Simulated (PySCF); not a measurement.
# C2H6S2 (dimethyl disulfide) at 6 levels

Aim: a comparison of 6 runs (HF/STO-3G, HF/def2-SVP, r2SCAN/6-31G, CAM-B3LYP/6-31+G*, PBE0/def2-SVP, PBE/aug-cc-pVDZ) of C2H6S2 (dimethyl disulfide). The job is set up through a Python script.

The results are computed with PySCF 2.14.0.

## 1. The molecule

C2H6S2 has 10 atoms, charge 0, and is taken as a singlet. SMILES: `CSSC`. The shape is that of a PBE0-D4/def2-TZVP optimisation. This is one conformer, not always the lowest.

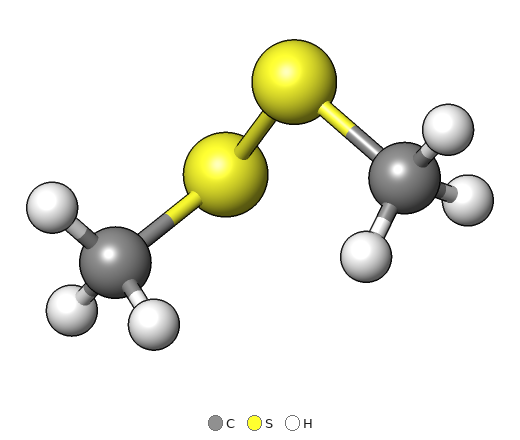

Viewed from a chosen angle; carbon grey, sulfur yellow, hydrogen white.

## 2. Energy and gradient at HF/STO-3G (run 1)

File job.py:

```python
# CSSC
import pyscf.grad
from pyscf import gto, scf

system = gto.M(
    atom='''
C       -1.051300       1.501800      -0.317200
S        0.740400       1.356700      -0.153900
S        0.967800      -0.119700       1.216900
C        0.915200      -1.624600       0.221900
H       -1.485400       0.595200      -0.738400
H       -1.506100       1.726500       0.646700
H       -1.228700       2.332500      -1.004300
H        1.095800      -2.452600       0.911400
H       -0.061400      -1.758100      -0.243200
H        1.696600      -1.608900      -0.536800
''',
    basis='sto-3g',
    verbose=4,
    max_memory=1860,
    charge=0,
)

hf = scf.RHF(system)
hf.conv_tol = 1e-10
hf.kernel()
if not hf.converged:
    hf = hf.newton().run(hf.mo_coeff, hf.mo_occ)

energy = hf.e_tot
print('E(%s) = %.9f' % ('HF', energy))
grad = hf.Gradients().kernel()
dip = hf.dip_moment()
pop, q = hf.mulliken_pop()
```

On the command line:

```console
$ OMP_NUM_THREADS=1 python job.py
```

Log:

```text
PySCF version 2.14.0

[... 62 lines left out ...]
converged SCF energy = -864.662261499913
[... 12 lines left out ...]
Dipole moment(X, Y, Z, Debye): -0.89104, -0.65698, -0.55972
[... 6 lines left out ...]
pop of  1 S 1s            1.99992
pop of  1 S 2s            1.99683
pop of  1 S 3s            1.87119
pop of  1 S 2px           1.98066
pop of  1 S 2py           1.98934
pop of  1 S 2pz           1.99111
pop of  1 S 3px           1.05940
pop of  1 S 3py           1.47769
pop of  1 S 3pz           1.56626
pop of  2 S 1s            1.99992
pop of  2 S 2s            1.99683
pop of  2 S 3s            1.87117
pop of  2 S 2px           1.99910
pop of  2 S 2py           1.97756
pop of  2 S 2pz           1.98445
pop of  2 S 3px           1.95817
pop of  2 S 3py           0.89947
pop of  2 S 3pz           1.24574
pop of  3 C 1s            1.99237
pop of  3 C 2s            1.23168
pop of  3 C 2px           1.02577
pop of  3 C 2py           1.00272
pop of  3 C 2pz           1.01576
pop of  4 H 1s            0.93790
pop of  5 H 1s            0.93265
pop of  6 H 1s            0.92874
pop of  7 H 1s            0.92873
pop of  8 H 1s            0.93791
pop of  9 H 1s            0.93266
 ** Mulliken atomic charges  **
charge of    0C =     -0.26830
charge of    1S =      0.06759
charge of    2S =      0.06760
charge of    3C =     -0.26831
charge of    4H =      0.06210
charge of    5H =      0.06735
charge of    6H =      0.07126
charge of    7H =      0.07127
charge of    8H =      0.06209
charge of    9H =      0.06734
```

It took 4.5 s on 1 thread of Intel Xeon at 2.50GHz (Skylake/Cascade Lake), shared host; peak memory 0.12 GiB.

## 3. Energy and forces at HF/def2-SVP (run 2)

File run.py:

```python
from pyscf import gto

mol = gto.M(
    atom=[
    ('C', (-1.051300, 1.501800, -0.317200)),
    ('S', (0.740400, 1.356700, -0.153900)),
    ('S', (0.967800, -0.119700, 1.216900)),
    ('C', (0.915200, -1.624600, 0.221900)),
    ('H', (-1.485400, 0.595200, -0.738400)),
    ('H', (-1.506100, 1.726500, 0.646700)),
    ('H', (-1.228700, 2.332500, -1.004300)),
    ('H', (1.095800, -2.452600, 0.911400)),
    ('H', (-0.061400, -1.758100, -0.243200)),
    ('H', (1.696600, -1.608900, -0.536800)),
],
    basis='def2-svp',
    verbose=3,
    max_memory=1860,
)

mf = mol.RHF()
mf.conv_tol = 1e-10
mf.kernel()
if not mf.converged:
    mf = mf.newton().run(mf.mo_coeff, mf.mo_occ)

e_tot = mf.e_tot
print('E(%s) = %.9f' % ('HF', e_tot))
grad = mf.nuc_grad_method().kernel()
mf.analyze()
```

On the command line:

```console
$ OMP_NUM_THREADS=1 python run.py
```

Log:

```text
converged SCF energy = -873.97286387814
[... 15 lines left out ...]
MO #6   energy= -8.96613154948373  occ= 2
[... 7 lines left out ...]
MO #14  energy= -1.00386397873204  occ= 2
[... 7 lines left out ...]
MO #22  energy= -0.490479006018465 occ= 2
[... 7 lines left out ...]
MO #30  energy= 0.240913667250727  occ= 0
[... 7 lines left out ...]
MO #38  energy= 0.574936681450267  occ= 0
[... 7 lines left out ...]
MO #46  energy= 0.857483846111616  occ= 0
[... 7 lines left out ...]
MO #54  energy= 0.952352968108141  occ= 0
[... 7 lines left out ...]
MO #62  energy= 1.17625777660085   occ= 0
[... 7 lines left out ...]
MO #70  energy= 1.59353630291732   occ= 0
[... 7 lines left out ...]
MO #78  energy= 2.12894648479565   occ= 0
[... 7 lines left out ...]
MO #86  energy= 2.73018654345427   occ= 0
[... 7 lines left out ...]
MO #94  energy= 3.26861113104709   occ= 0
[... 11 lines left out ...]
Dipole moment(X, Y, Z, Debye): -1.60729, -1.18507, -1.00947
```

Run time: 18 s. Hardware: 1 thread of Intel Xeon at 2.50GHz (Skylake/Cascade Lake), shared host; peak memory 0.19 GiB.

Runs 3 to 5 aren't shown in full; the table further down has their settings and results.

## 4. Energy and gradient at PBE/aug-cc-pVDZ (run 6)

File input.py:

```python
from pyscf import gto, dft

system = gto.M(
    atom='''
C       -1.051300       1.501800      -0.317200
S        0.740400       1.356700      -0.153900
S        0.967800      -0.119700       1.216900
C        0.915200      -1.624600       0.221900
H       -1.485400       0.595200      -0.738400
H       -1.506100       1.726500       0.646700
H       -1.228700       2.332500      -1.004300
H        1.095800      -2.452600       0.911400
H       -0.061400      -1.758100      -0.243200
H        1.696600      -1.608900      -0.536800
''',
    max_memory=1860,
    basis='aug-cc-pvdz',
    verbose=4,
)

ks = dft.RKS(system, xc='pbe')
ks.conv_tol = 1e-10
ks.grids.level = 5
ks.kernel()
if not ks.converged:
    ks = ks.newton().run(ks.mo_coeff, ks.mo_occ)

etot = ks.e_tot
print(f'total energy: {etot:.8f} hartree')
grad = ks.nuc_grad_method().kernel()
ks.analyze()
```

On the command line:

```console
$ OMP_NUM_THREADS=1 python input.py
```

Log:

```text
PySCF version 2.14.0

[... 101 lines left out ...]
DFT Exchange-Correlation Energy =      -64.008123999302100
[... 15 lines left out ...]
MO #14  energy= -0.692123258362275 occ= 2
[... 13 lines left out ...]
MO #28  energy= -0.0131420713673673 occ= 0
[... 13 lines left out ...]
MO #42  energy= 0.0997269254127583 occ= 0
[... 13 lines left out ...]
MO #56  energy= 0.229345488637975  occ= 0
[... 13 lines left out ...]
MO #70  energy= 0.385929602673821  occ= 0
[... 13 lines left out ...]
MO #84  energy= 0.509331285883519  occ= 0
[... 13 lines left out ...]
MO #98  energy= 0.777824594808265  occ= 0
[... 13 lines left out ...]
MO #112 energy= 0.99446944057734   occ= 0
[... 13 lines left out ...]
MO #126 energy= 1.53015212721022   occ= 0
[... 13 lines left out ...]
MO #140 energy= 1.87194366987127   occ= 0
[... 13 lines left out ...]
MO #154 energy= 2.58502121637639   occ= 0
[... 128 lines left out ...]
pop of  6 H 3pz           0.00030
pop of  7 H 1s            0.85534
pop of  7 H 2s            0.00463
pop of  7 H 3s            0.00183
pop of  7 H 2px           0.00009
pop of  7 H 2py           0.00098
pop of  7 H 2pz           0.00047
pop of  7 H 3px           0.00040
pop of  7 H 3py           0.00035
pop of  7 H 3pz           0.00050
pop of  8 H 1s            0.87063
pop of  8 H 2s            0.00441
pop of  8 H 3s            0.00183
pop of  8 H 2px           0.00094
pop of  8 H 2py           0.00041
pop of  8 H 2pz           0.00035
pop of  8 H 3px           0.00028
pop of  8 H 3py           0.00067
pop of  8 H 3pz           0.00044
pop of  9 H 1s            0.86295
pop of  9 H 2s            0.00513
pop of  9 H 3s            0.00170
pop of  9 H 2px           0.00072
pop of  9 H 2py           0.00039
pop of  9 H 2pz           0.00078
pop of  9 H 3px           0.00030
pop of  9 H 3py           0.00080
pop of  9 H 3pz           0.00039
 ** Mulliken atomic charges  **
charge of    0C =     -0.40306
charge of    1S =      0.02075
charge of    2S =      0.02078
charge of    3C =     -0.40308
charge of    4H =      0.12006
charge of    5H =      0.12684
charge of    6H =      0.13541
charge of    7H =      0.13542
charge of    8H =      0.12005
charge of    9H =      0.12684
Dipole moment(X, Y, Z, Debye): -1.46931, -1.08333, -0.92284
```

It took 2.5 min on 1 thread of Intel Xeon at 2.50GHz (Skylake/Cascade Lake), shared host; peak memory 1.8 GiB.

## 5. Overview of the runs

| run | level | integration grid | energy (Eh) | dipole moment (D) | HOMO energy (eV) | LUMO energy (eV) | wall time |
| --- | --- | --- | --- | --- | --- | --- | --- |
| 1 | HF/STO-3G | – | -864.662261 | 1.24 | -6.76 | 9.77 | 4.5 s |
| 2 | HF/def2-SVP | – | -873.972864 | 2.24 | -9.45 | 4.31 | 18 s |
| 3 | r2SCAN/6-31G | 5 | -875.972055 | 2.63 | -5.83 | -0.91 | 44 s |
| 4 | CAM-B3LYP/6-31+G* (spherical functions) | 5 | -876.131977 | 2.26 | -8.09 | 0.70 | 2.1 min |
| 5 | PBE0/def2-SVP | 5 | -875.519824 | 2.09 | -6.64 | 0.21 | 53 s |
| 6 | PBE/aug-cc-pVDZ | 5 | -875.764432 | 2.05 | -5.56 | -1.22 | 2.5 min |

## 6. Results

| quantity | value |
| --- | --- |
| run 6: total energy | -875.76443 Eh |
| run 6: dipole moment | 2.05 D |
| run 6: HOMO energy | -5.56 eV |
| run 6: LUMO energy | -1.22 eV |
| run 6: HOMO–LUMO gap | 4.34 eV |
| run 6: largest force on an atom | 1.079 eV/Å |

What this shows: The dipole moment (its size) runs from 1.24 D (HF/STO-3G) to 2.63 D (r2SCAN/6-31G). The two ends differ in method and basis. The HOMO–LUMO gap runs from 4.34 eV (PBE/aug-cc-pVDZ) to 16.52 eV (HF/STO-3G). Totals of different functionals can't be ranked against each other. In run 1 the basis is minimal, so the values are rough. All runs together took 6.6 min, the longest 2.5 min.
